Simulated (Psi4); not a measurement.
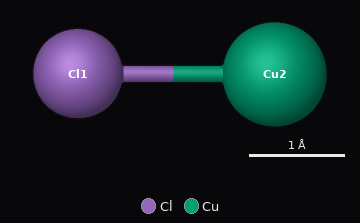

**Figure 1.** The structure as given in the input (ball-and-stick view, seen on its broad side; atoms are numbered from 1 in the order of the input). Sticks mark near contacts.

CuCl: single-point calculation

The run: single-point calculation of CuCl, SMILES [Cl][Cu]. Method and program: MP2/cc-pVTZ, RHF (Psi4 1.11).

The run did not end well. The geometry comes from this level: PBE0-D4/def2-TZVP.

Input (run.py):
```python
import psi4

psi4.set_memory('1600 MB')
psi4.set_num_threads(1)
psi4.core.set_output_file('run.log', False)

m = psi4.geometry("""
Cl     0.898300    -0.345200     0.446400
Cu    -0.868800     0.285000    -0.442400
units angstrom
symmetry c1
no_reorient
no_com
""")

psi4.set_options({
    'basis': 'cc-pVTZ',
    'puream': True,
    'e_convergence': 1e-09,
    'd_convergence': 1e-08,
    'scf_type': 'pk',
    'num_frozen_docc': 10,
    'mp2_type': 'conv',
})

result = psi4.energy('mp2', molecule=m)
print('E =', round(result, 9))
```

Launch command:
```bash
python run.py
```

The program's output:
```
=> Loading Basis Set <=

    Name: CC-PVTZ
    Role: ORBITAL
    Keyword: BASIS

         ---------------------------------------------------------
                                   SCF
                              RHF Reference
                        1 Threads,   1525 MiB Core
         ---------------------------------------------------------

  ==> Geometry <==

    Molecular point group: c1
    Full point group: C1

    Geometry (in Angstrom), charge = 0, multiplicity = 1:

       Center              X                  Y                   Z               Mass
    ------------   -----------------  -----------------  -----------------  -----------------
         CL           0.898300000000    -0.345200000000     0.446400000000    34.968852682000
         CU          -0.868800000000     0.285000000000    -0.442400000000    62.929597720000

  Running in c1 symmetry.

  Rotational constants: A =    299.22827  B =      0.16174  C =      0.16166 [cm^-1]
  Rotational constants: A = 8970637.90936  B =   4848.92894  C =   4846.30935 [MHz]
  Nuclear repulsion =  125.667077291083601

  Charge       = 0
  Multiplicity = 1
  Electrons    = 46
  Nalpha       = 23
  Nbeta        = 23

  ==> Algorithm <==

  SCF Algorithm Type is PK.
  DIIS enabled.
  MOM disabled.
  Fractional occupation disabled.
  Guess Type is SAD.
  Energy threshold   = 1.00e-09
  Density threshold  = 1.00e-08
  Integral threshold = 1.00e-12

  ==> Primary Basis <==

  Basis Set: CC-PVTZ
    Blend: CC-PVTZ
    Number of shells: 32
    Number of basis functions: 102
    Number of Cartesian functions: 123
    Spherical Harmonics?: true
    Max angular momentum: 4

  ==> Integral Setup <==

  Using in-core PK algorithm.
   Calculation information:
      Number of atoms:                   2
      Number of AO shells:              32
      Number of primitives:            276
      Number of atomic orbitals:       123
      Number of basis functions:       102

      Integral cutoff                 1.00e-12
      Number of threads:                 1

  Performing in-core PK
  Using 27599262 doubles for integral storage.
  We computed 139607 shell quartets total.
  Whereas there are 139656 unique shell quartets.

  ==> DiskJK: Disk-Based J/K Matrices <==

    J tasked:                  Yes
    K tasked:                  Yes
    wK tasked:                  No
    Memory [MiB]:             1144
    Schwarz Cutoff:          1E-12

  Minimum eigenvalue in the overlap matrix is 6.3358451010E-04.
  Reciprocal condition number of the overlap matrix is 1.4857237239E-04.
    Using symmetric orthogonalization.

  ==> Pre-Iterations <==

  SCF Guess: Superposition of Atomic Densities via on-the-fly atomic UHF (no occupation information).

   -------------------------
    Irrep   Nso     Nmo
   -------------------------
     A        102     102
   -------------------------
    Total     102     102
   -------------------------

  ==> Iterations <==

                        Total Energy        Delta E     RMS |[F,P]|

   @RHF iter SAD: -2095.10028065880033   -2.09510e+03   0.00000e+00
   @RHF iter   1: -2096.04432607106082   -9.44045e-01   3.97313e-02 DIIS/ADIIS
   @RHF iter   2: -2061.51551586946971    3.45288e+01   7.55925e-02 DIIS/ADIIS
   @RHF iter   3: -2098.42740131551636   -3.69119e+01   9.20922e-03 DIIS/ADIIS
   @RHF iter   4: -2098.53498852687244   -1.07587e-01   1.49177e-03 DIIS/ADIIS
   @RHF iter   5: -2098.54134343652640   -6.35491e-03   2.56244e-04 DIIS/ADIIS
   @RHF iter   6: -2098.54190694611543   -5.63510e-04   1.89373e-04 DIIS/ADIIS
   @RHF iter   7: -2098.54206607073866   -1.59125e-04   6.85450e-05 DIIS
   @RHF iter   8: -2098.54211035863545   -4.42879e-05   1.79976e-05 DIIS
   @RHF iter   9: -2098.54211393798960   -3.57935e-06   7.26797e-06 DIIS
   @RHF iter  10: -2098.54211526116751   -1.32318e-06   4.61206e-06 DIIS
   @RHF iter  11: -2098.54211556219889   -3.01031e-07   2.25484e-06 DIIS
   @RHF iter  12: -2098.54211560580825   -4.36094e-08   2.29339e-07 DIIS
   @RHF iter  13: -2098.54211560688918   -1.08093e-09   6.58268e-08 DIIS
   @RHF iter  14: -2098.54211560696604   -7.68523e-11   1.36946e-08 DIIS
   @RHF iter  15: -2098.54211560697240   -6.36646e-12   2.93327e-09 DIIS
  Energy and wave function converged.

  ==> Post-Iterations <==

    Orbital Energies [Eh]
    ---------------------

    Doubly Occupied:

       1A   -328.839025     2A   -104.749132     3A    -40.865892
       4A    -35.665902     5A    -35.665902     6A    -35.663302
       7A    -10.474971     8A     -7.941406     9A     -7.940612
      10A     -7.940612    11A     -5.059773    12A     -3.375675
      13A     -3.371964    14A     -3.371964    15A     -0.996014
      16A     -0.549275    17A     -0.549275    18A     -0.547752
      19A     -0.539328    20A     -0.539328    21A     -0.406180
      22A     -0.386848    23A     -0.386848

    Virtual:

      24A     -0.011241    25A      0.073566    26A      0.073566
      27A      0.127289    28A      0.152208    29A      0.280917
      30A      0.280917    31A      0.391714    32A      0.494848
      33A      0.544574    34A      0.544574    35A      0.570159
      36A      0.570159    37A      0.584889    38A      0.584889
      39A      0.669166    40A      0.759973    41A      0.759973
      42A      0.802772    43A      0.844476    44A      0.926752
      45A      0.926752    46A      1.133166    47A      1.143827
      48A      1.143827    49A      1.391871    50A      2.258129
      51A      2.265425    52A      2.265425    53A      2.317672
      54A      2.317672    55A      2.384368    56A      2.384368
      57A      2.406057    58A      2.406057    59A      2.481865
      60A      2.481865    61A      2.484589    62A      2.484589
      63A      2.543005    64A      2.651493    65A      2.651493
      66A      2.681280    67A      2.692040    68A      2.692040
      69A      3.257062    70A      3.976642    71A      3.976642
      72A      3.979122    73A      3.979122    74A      4.068879
      75A      4.068879    76A      4.139298    77A      4.436188
      78A      4.771750    79A      4.771750    80A      5.072572
      81A      5.314116    82A      8.589521    83A      8.589521
      84A      8.649595    85A      8.649595    86A      8.982418
      87A     14.462055    88A     14.462055    89A     14.463991
      90A     14.463991    91A     14.488864    92A     14.488864
      93A     14.588958    94A     14.636975    95A     14.636975
      96A     14.637113    97A     14.637113    98A     14.637150
      99A     14.637150   100A     14.637401   101A     14.637401
     102A     14.644496

    Final Occupation by Irrep:
              A
    DOCC [    23 ]
    NA   [    23 ]
    NB   [    23 ]

  @RHF Final Energy: -2098.54211560697240

   => Energetics <=

    Nuclear Repulsion Energy =            125.6670772910836007
    One-Electron Energy =               -3176.7644322912219650
    Two-Electron Energy =                 952.5552393931662891
    Total Energy =                      -2098.5421156069724020

Computation Completed

Properties will be evaluated at   0.000000,   0.000000,   0.000000 [a0]

Properties computed using the SCF density matrix

 Multipole Moments:

 ------------------------------------------------------------------------------------
     Multipole            Electronic (a.u.)      Nuclear  (a.u.)        Total (a.u.)
 ------------------------------------------------------------------------------------

 L = 1.  Multiply by 2.5417464519 to convert [e a0] to [Debye]
 Dipole X            :         16.5932642          -18.7538310           -2.1605669
 Dipole Y            :         -3.7583957            4.5289176            0.7705219
 Dipole Z            :          8.8169743           -9.9036767           -1.0867024
 Magnitude           :                                                    2.5382425

 ------------------------------------------------------------------------------------

	total time  =        218 seconds =       3.63 minutes
 MINTS: Wrapper to libmints.

   Calculation information:
      Number of threads:                 1
      Number of atoms:                   2
      Number of AO shells:              32
      Number of SO shells:              32
      Number of primitives:            276
      Number of atomic orbitals:       123
      Number of basis functions:       102

      Number of irreps:                  1
      Integral cutoff                 1.00e-12
      Number of functions per irrep: [ 102 ]

 OEINTS: Overlap, kinetic, potential, dipole, and quadrupole integrals
         stored in file 35.

      Computing two-electron integrals...
```

What the run reported:

| quantity | value |
| --- | --- |
| outcome | stopped at the time limit |
| hardware | 1 thread of AMD EPYC (Zen 3), 176 GiB of memory available, shared host |
| wall time | 4.2 min |
| peak memory | 1.4 GiB |

What went wrong:

The run was cut off by its time limit, so the output is incomplete.
